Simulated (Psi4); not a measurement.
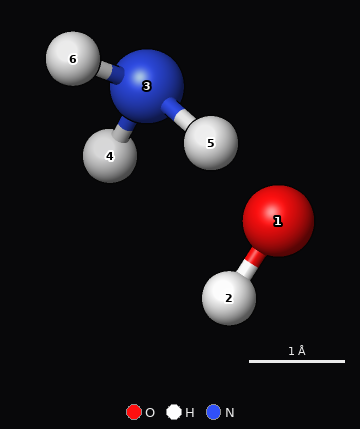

The structure as given in the input (ball-and-stick view, seen at a tilt; atoms are numbered from 1 in the order of the input). Bond lengths as drawn: H–N 1.02 to 1.17 Å and H–O 0.97 Å.

## Interaction calculation, with input and output: NH4O (charge −1) (part 1 of 3)

NH4O, charge −1, SMILES [OH-].N, computed with SAPT(DFT)/def2-SVPD, RHF (Psi4 1.11).

The geometry comes from this level: GFN2-xTB.

Input (job.inp):
```
memory 1600 mb

molecule geom {
  -1 1
  O      0.449410    -0.130530     1.536590
  H     -0.435670     0.182750     1.765010
  --
  0 1
  N      0.173770    -0.217920    -1.033550
  H     -0.831550    -0.381660    -1.111930
  H      0.349160    -0.219620     0.119600
  H      0.294870     0.766980    -1.275710
  symmetry c1
  no_reorient
  no_com
}

set {
  basis def2-SVPD
  reference rhf
  scf_type df
  freeze_core true
  sapt_dft_functional b3lyp
  sapt_dft_grac_shift_a 0.136
  sapt_dft_grac_shift_b 0.2
}

e, wfn = energy("sapt(dft)", return_wfn=True)
```

Hardware: 1 thread of AMD EPYC (Zen 3), 192 GiB of memory available, shared host.

Launch command:
```bash
psi4 job.inp job.out -n 1
```

The program's output:
```
Psi4 1.11 release

         ---------------------------------------------------------
                            SAPT(DFT) Procedure

         ---------------------------------------------------------

Warning! The default value of SAPT_DFT_EXCH_DISP_SCALE_SCHEME has changed from DISP to FIXED. Please be careful comparing results with earlier versions.

  ==> Algorithm <==

   SAPT DFT Functional            B3LYP
   Monomer A GRAC Shift        0.136000
   Monomer B GRAC Shift        0.200000
   Delta HF                        True
   JK Algorithm                      DF

   Required computations:
     HF   (Dimer)
     HF   (Monomer A)
     HF   (Monomer B)
     DFT  (Monomer A)
     DFT  (Monomer B)

   => Loading Basis Set <=

    Name: DEF2-SVPD
    Role: ORBITAL
    Keyword: BASIS

         ---------------------------------------------------------
                         SAPT(DFT): delta HF Dimer
         ---------------------------------------------------------
                                   SCF
                              RHF Reference
                        1 Threads,   1525 MiB Core
         ---------------------------------------------------------

  ==> Geometry <==

    Molecular point group: c1
    Full point group: C1

    Geometry (in Angstrom), charge = -1, multiplicity = 1:

       Center              X                  Y                   Z               Mass
    ------------   -----------------  -----------------  -----------------  -----------------
         O            0.449410000000    -0.130530000000     1.536590000000    15.994914619570
         H           -0.435670000000     0.182750000000     1.765010000000     1.007825032230
         N            0.173770000000    -0.217920000000    -1.033550000000    14.003074004430
         H           -0.831550000000    -0.381660000000    -1.111930000000     1.007825032230
         H            0.349160000000    -0.219620000000     0.119600000000     1.007825032230
         H            0.294870000000     0.766980000000    -1.275710000000     1.007825032230

  Running in c1 symmetry.

  Rotational constants: A =      3.21335  B =      0.27494  C =      0.26344 [cm^-1]
  Rotational constants: A =  96333.68937  B =   8242.41429  C =   7897.62671 [MHz]
  Nuclear repulsion =   34.962402532999825

  Charge       = -1
  Multiplicity = 1
  Electrons    = 20
  Nalpha       = 10
  Nbeta        = 10

  ==> Algorithm <==

  SCF Algorithm Type is DF.
  DIIS enabled.
  MOM disabled.
  Fractional occupation disabled.
  Guess Type is SAD.
  Energy threshold   = 1.00e-08
  Density threshold  = 1.00e-08
  Integral threshold = 1.00e-12

  ==> Primary Basis <==

  Basis Set: DEF2-SVPD
    Blend: DEF2-SVPD
    Number of shells: 33
    Number of basis functions: 75
    Number of Cartesian functions: 79
    Spherical Harmonics?: true
    Max angular momentum: 2

   => Loading Basis Set <=

    Name: (DEF2-SVPD AUX)
    Role: JKFIT
    Keyword: DF_BASIS_SCF

  ==> Integral Setup <==

  DFHelper Memory: AOs need 0.011 GiB; user supplied 1.118 GiB.
  SCF_SUBTYPE=INCORE selected. In-core MEM_DF algorithm will be used.
  Using in-core AOs.

  ==> MemDFJK: Density-Fitted J/K Matrices <==

    J tasked:                   Yes
    K tasked:                   Yes
    wK tasked:                   No
    Memory [MiB]:              1144
    Algorithm:                 Core
    Schwarz Cutoff:           1E-12
    Mask sparsity (%):       0.0356
    Fitting Condition:        1E-10

   => Auxiliary Basis Set <=

  Basis Set: (DEF2-SVPD AUX)
    Blend: DEF2-UNIVERSAL-JKFIT
    Number of shells: 74
    Number of basis functions: 226
    Number of Cartesian functions: 266
    Spherical Harmonics?: true
    Max angular momentum: 4

  Minimum eigenvalue in the overlap matrix is 8.7218752994E-04.
  Reciprocal condition number of the overlap matrix is 1.2186709455E-04.
    Using symmetric orthogonalization.

  ==> Pre-Iterations <==

  SCF Guess: Superposition of Atomic Densities via on-the-fly atomic UHF (no occupation information).

   -------------------------
    Irrep   Nso     Nmo
   -------------------------
     A         75      75
   -------------------------
    Total      75      75
   -------------------------

  ==> Iterations <==

                           Total Energy        Delta E     RMS |[F,P]|

   @DF-RHF iter SAD:  -130.40631469584480   -1.30406e+02   0.00000e+00
   @DF-RHF iter   1:  -131.26157617556817   -8.55261e-01   9.41835e-03 ADIIS/DIIS
   @DF-RHF iter   2:  -131.37657318839425   -1.14997e-01   7.28739e-03 ADIIS/DIIS
   @DF-RHF iter   3:  -131.49350148406418   -1.16928e-01   7.20788e-04 ADIIS/DIIS
   @DF-RHF iter   4:  -131.49493981315652   -1.43833e-03   3.10788e-04 ADIIS/DIIS
   @DF-RHF iter   5:  -131.49527701076346   -3.37198e-04   5.45653e-05 DIIS
   @DF-RHF iter   6:  -131.49529637387684   -1.93631e-05   1.18841e-05 DIIS
   @DF-RHF iter   7:  -131.49529770337273   -1.32950e-06   3.40229e-06 DIIS
   @DF-RHF iter   8:  -131.49529781999993   -1.16627e-07   8.63826e-07 DIIS
   @DF-RHF iter   9:  -131.49529782930782   -9.30788e-09   1.66941e-07 DIIS
   @DF-RHF iter  10:  -131.49529782965266   -3.44841e-10   3.75296e-08 DIIS
   @DF-RHF iter  11:  -131.49529782966940   -1.67404e-11   1.30958e-08 DIIS
   @DF-RHF iter  12:  -131.49529782967136   -1.96110e-12   3.28774e-09 DIIS
  Energy and wave function converged.

  ==> Post-Iterations <==

    Orbital Energies [Eh]
    ---------------------

    Doubly Occupied:

       1A    -20.235947     2A    -15.306683     3A     -0.958488
       4A     -0.869078     5A     -0.392428     6A     -0.379395
       7A     -0.297597     8A     -0.216887     9A     -0.171222
      10A     -0.141242

    Virtual:

      11A      0.280837    12A      0.320646    13A      0.361885
      14A      0.370129    15A      0.386953    16A      0.387945
      17A      0.441460    18A      0.473094    19A      0.485462
      20A      0.497851    21A      0.519707    22A      0.545957
      23A      0.559604    24A      0.579667    25A      0.644837
      26A      0.689867    27A      0.704549    28A      0.721598
      29A      0.737024    30A      0.774956    31A      0.818838
      32A      0.855401    33A      0.892355    34A      0.901766
      35A      0.950782    36A      0.970635    37A      0.988570
      38A      1.015168    39A      1.053778    40A      1.059285
      41A      1.133094    42A      1.272560    43A      1.380193
      44A      1.424631    45A      1.539124    46A      1.604312
      47A      1.690124    48A      1.724804    49A      1.859179
      50A      1.868678    51A      2.037231    52A      2.112205
      53A      2.214737    54A      2.227087    55A      2.247258
      56A      2.297121    57A      2.321724    58A      2.408398
      59A      2.530186    60A      2.544284    61A      2.595128
      62A      2.689554    63A      2.786357    64A      2.957063
      65A      3.107185    66A      3.333693    67A      3.347241
      68A      3.423792    69A      3.578147    70A      3.737159
      71A      3.744716    72A      3.787949    73A      4.143863
      74A      4.293037    75A      4.650551

    Final Occupation by Irrep:
              A
    DOCC [    10 ]
    NA   [    10 ]
    NB   [    10 ]

  @DF-RHF Final Energy:  -131.49529782967136

   => Energetics <=

    Nuclear Repulsion Energy =             34.9624025329998247
    One-Electron Energy =                -254.9774685377608137
    Two-Electron Energy =                  88.5197681750896379
    Total Energy =                       -131.4952978296713582

Computation Completed

Properties will be evaluated at   0.000000,   0.000000,   0.000000 [a0]

Properties computed using the SCF density matrix

 Multipole Moments:

 ------------------------------------------------------------------------------------
     Multipole            Electronic (a.u.)      Nuclear  (a.u.)        Total (a.u.)
 ------------------------------------------------------------------------------------

 L = 1.  Multiply by 2.5417464519 to convert [e a0] to [Debye]
 Dipole X            :         -9.3664085            7.9150801           -1.4513285
 Dipole Y            :          5.0059635           -4.1975164            0.8084471
 Dipole Z            :         -9.8211325            8.6074001           -1.2137323
 Magnitude           :                                                    2.0574468

 ------------------------------------------------------------------------------------

	total time  =          1 seconds =       0.02 minutes

   => Loading Basis Set <=

    Name: DEF2-SVPD
    Role: ORBITAL
    Keyword: BASIS

         ---------------------------------------------------------
                       SAPT(DFT): delta HF Monomer A
         ---------------------------------------------------------
                                   SCF
                              RHF Reference
                        1 Threads,   1525 MiB Core
         ---------------------------------------------------------

  ==> Geometry <==

    Molecular point group: c1
    Full point group: C1

    Geometry (in Angstrom), charge = -1, multiplicity = 1:

       Center              X                  Y                   Z               Mass
    ------------   -----------------  -----------------  -----------------  -----------------
         O            0.449410000000    -0.130530000000     1.536590000000    15.994914619570
         H           -0.435670000000     0.182750000000     1.765010000000     1.007825032230
      Gh(N)           0.173770000000    -0.217920000000    -1.033550000000    14.003074004430
      Gh(H)          -0.831550000000    -0.381660000000    -1.111930000000     1.007825032230
      Gh(H)           0.349160000000    -0.219620000000     0.119600000000     1.007825032230
      Gh(H)           0.294870000000     0.766980000000    -1.275710000000     1.007825032230

  Running in c1 symmetry.

  Rotational constants: A =      3.21335  B =      0.27494  C =      0.26344 [cm^-1]
  Rotational constants: A =  96333.68937  B =   8242.41429  C =   7897.62671 [MHz]
  Nuclear repulsion =    4.381174412038681

  Charge       = -1
  Multiplicity = 1
  Electrons    = 10
  Nalpha       = 5
  Nbeta        = 5

   => Loading Basis Set <=

    Name: (DEF2-SVPD AUX)
    Role: JKFIT
    Keyword: DF_BASIS_SCF

  Using user-supplied JK object.

Re-using passed JK object instead of rebuilding
  ==> Integral Setup <==

  Minimum eigenvalue in the overlap matrix is 8.7218752994E-04.
  Reciprocal condition number of the overlap matrix is 1.2186709455E-04.
    Using symmetric orthogonalization.

  ==> Iterations <==

                           Total Energy        Delta E     RMS |[F,P]|

   @DF-RHF iter SAD:   -74.60734021542204   -7.46073e+01   0.00000e+00
   @DF-RHF iter   1:   -75.13384411450291   -5.26504e-01   8.70071e-03 ADIIS/DIIS
   @DF-RHF iter   2:   -75.14322173762568   -9.37762e-03   8.95802e-03 ADIIS/DIIS
   @DF-RHF iter   3:   -75.32830125028642   -1.85080e-01   3.12786e-04 ADIIS/DIIS
   @DF-RHF iter   4:   -75.32869238912299   -3.91139e-04   8.80568e-05 DIIS
   @DF-RHF iter   5:   -75.32872786921384   -3.54801e-05   1.84751e-05 DIIS
   @DF-RHF iter   6:   -75.32873084794076   -2.97873e-06   6.45037e-06 DIIS
   @DF-RHF iter   7:   -75.32873128156646   -4.33626e-07   1.37159e-06 DIIS
   @DF-RHF iter   8:   -75.32873130444557   -2.28791e-08   2.39201e-07 DIIS
   @DF-RHF iter   9:   -75.32873130515964   -7.14067e-10   5.48864e-08 DIIS
   @DF-RHF iter  10:   -75.32873130520565   -4.60147e-11   1.80957e-08 DIIS
   @DF-RHF iter  11:   -75.32873130521077   -5.11591e-12   2.38508e-09 DIIS
  Energy and wave function converged.

  ==> Post-Iterations <==

    Final Occupation by Irrep:
              A
    DOCC [     5 ]
    NA   [     5 ]
    NB   [     5 ]

  @DF-RHF Final Energy:   -75.32873130521077

   => Energetics <=

    Nuclear Repulsion Energy =              4.3811744120386811
    One-Electron Energy =                -116.3210305302418845
    Two-Electron Energy =                  36.6111248129924505
    Total Energy =                        -75.3287313052107663

Computation Completed

Properties will be evaluated at   0.000000,   0.000000,   0.000000 [a0]

Properties computed using the SCF density matrix

 Multipole Moments:

 ------------------------------------------------------------------------------------
     Multipole            Electronic (a.u.)      Nuclear  (a.u.)        Total (a.u.)
 ------------------------------------------------------------------------------------

 L = 1.  Multiply by 2.5417464519 to convert [e a0] to [Debye]
 Dipole X            :         -7.1959381            5.9707976           -1.2251406
 Dipole Y            :          2.0077579           -1.6279802            0.3797777
 Dipole Z            :        -29.3721667           26.5652596           -2.8069071
 Magnitude           :                                                    3.0860862

 ------------------------------------------------------------------------------------

	total time  =          1 seconds =       0.02 minutes

   => Loading Basis Set <=

    Name: DEF2-SVPD
    Role: ORBITAL
    Keyword: BASIS

         ---------------------------------------------------------
                       SAPT(DFT): delta HF Monomer B
         ---------------------------------------------------------
                                   SCF
                              RHF Reference
                        1 Threads,   1525 MiB Core
         ---------------------------------------------------------

  ==> Geometry <==

    Molecular point group: c1
    Full point group: C1

    Geometry (in Angstrom), charge = 0, multiplicity = 1:

       Center              X                  Y                   Z               Mass
    ------------   -----------------  -----------------  -----------------  -----------------
      Gh(O)           0.449410000000    -0.130530000000     1.536590000000    15.994914619570
      Gh(H)          -0.435670000000     0.182750000000     1.765010000000     1.007825032230
         N            0.173770000000    -0.217920000000    -1.033550000000    14.003074004430
         H           -0.831550000000    -0.381660000000    -1.111930000000     1.007825032230
         H            0.349160000000    -0.219620000000     0.119600000000     1.007825032230
         H            0.294870000000     0.766980000000    -1.275710000000     1.007825032230

  Running in c1 symmetry.

  Rotational constants: A =      3.21335  B =      0.27494  C =      0.26344 [cm^-1]
  Rotational constants: A =  96333.68937  B =   8242.41429  C =   7897.62671 [MHz]
  Nuclear repulsion =   11.373772959155440

  Charge       = 0
  Multiplicity = 1
  Electrons    = 10
  Nalpha       = 5
  Nbeta        = 5

  ==> Iterations <==

                           Total Energy        Delta E     RMS |[F,P]|

   @DF-RHF iter SAD:   -55.56476633242876   -5.55648e+01   0.00000e+00
   @DF-RHF iter   1:   -56.06233672789570   -4.97570e-01   5.11020e-03 ADIIS/DIIS
   @DF-RHF iter   2:   -56.11679033139405   -5.44536e-02   3.07204e-03 ADIIS/DIIS
   @DF-RHF iter   3:   -56.13956562795990   -2.27753e-02   3.28325e-04 ADIIS/DIIS
   @DF-RHF iter   4:   -56.14022502497058   -6.59397e-04   6.86660e-05 DIIS
   @DF-RHF iter   5:   -56.14025463339851   -2.96084e-05   1.53747e-05 DIIS
   @DF-RHF iter   6:   -56.14025703949466   -2.40610e-06   3.25580e-06 DIIS
   @DF-RHF iter   7:   -56.14025716194323   -1.22449e-07   6.62916e-07 DIIS
   @DF-RHF iter   8:   -56.14025716683147   -4.88824e-09   1.46328e-07 DIIS
   @DF-RHF iter   9:   -56.14025716706978   -2.38316e-10   4.69896e-08 DIIS
   @DF-RHF iter  10:   -56.14025716709203   -2.22471e-11   6.79461e-09 DIIS
  Energy and wave function converged.

  ==> Post-Iterations <==

    Final Occupation by Irrep:
              A
    DOCC [     5 ]
    NA   [     5 ]
    NB   [     5 ]

  @DF-RHF Final Energy:   -56.14025716709203

   => Energetics <=

    Nuclear Repulsion Energy =             11.3737729591554402
    One-Electron Energy =                 -98.3814655238863907
    Two-Electron Energy =                  30.8674353976389106
    Total Energy =                        -56.1402571670920310

Computation Completed

Properties will be evaluated at   0.000000,   0.000000,   0.000000 [a0]

Properties computed using the SCF density matrix

 Multipole Moments:

 ------------------------------------------------------------------------------------
     Multipole            Electronic (a.u.)      Nuclear  (a.u.)        Total (a.u.)
 ------------------------------------------------------------------------------------

 L = 1.  Multiply by 2.5417464519 to convert [e a0] to [Debye]
 Dipole X            :         -2.3456149            1.9442825           -0.4013324
 Dipole Y            :          3.0167983           -2.5695362            0.4472621
 Dipole Z            :         18.3216126          -17.9578595            0.3637531
 Magnitude           :                                                    0.7024439

 ------------------------------------------------------------------------------------

	total time  =          0 seconds =       0.00 minutes

         ---------------------------------------------------------
                        SAPT(DFT): delta HF Segment

         ---------------------------------------------------------

  ==> Preparing SAPT Data Cache <==

   => Auxiliary Basis Set <=

  Basis Set: (DEF2-SVPD AUX)
    Blend: DEF2-UNIVERSAL-JKFIT
    Number of shells: 74
    Number of basis functions: 226
    Number of Cartesian functions: 266
    Spherical Harmonics?: true
    Max angular momentum: 4

  ==> E10 Electostatics <==
```

Time and hardware: the Psi4 run behind this (6 atoms in its input) needed 29 s of wall time on one thread of AMD EPYC 7R43 (Zen 3). The machine was shared with other jobs.
